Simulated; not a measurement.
# Layer-resolved density of states of Ba/Mg(0001)

The density of states of Ba/Mg(0001), projected onto the atoms of each layer (PBE, 6 × 6 k-points in the plane). Symbols along the top name the layers, the dashed line is the Fermi level. The brightest or darkest 1 % of values share one colour.

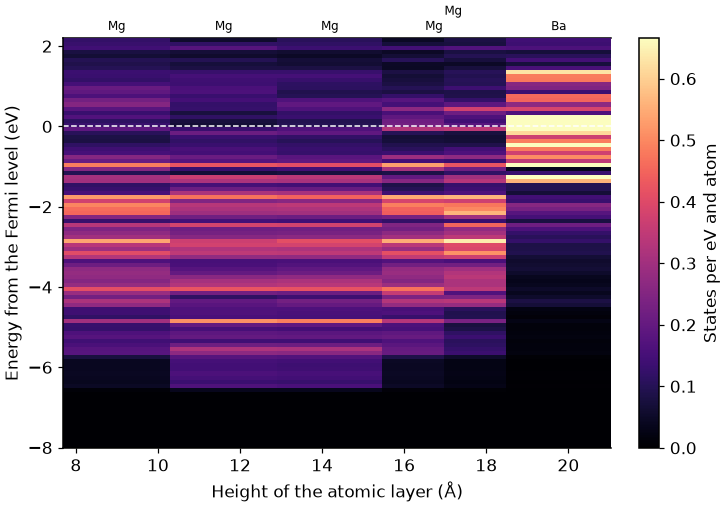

Within 1 eV of the Fermi level the Ba layer at 19.8 Å (one atom a cell, where full layers have four) has the most states, 0.56 per eV and atom, and the Mg layers at 11.6 and 14.2 Å the fewest, 0.15. There is one Ba atom to 35.7 Å² of surface. Ba sits on the upper face alone, in fcc hollows; whether it would rather sit elsewhere isn't told here. The lower face is bare. Only some of the empty bands were computed, so the map stops below the last of them and may lack states near its top.

The run (relaxation of atoms and DOS, PBE, BaMg16, 17 atoms, k-mesh 6×6×1, cutoff 420 eV) took 2.8 min on 2 threads of Arm Neoverse V1, shared host.
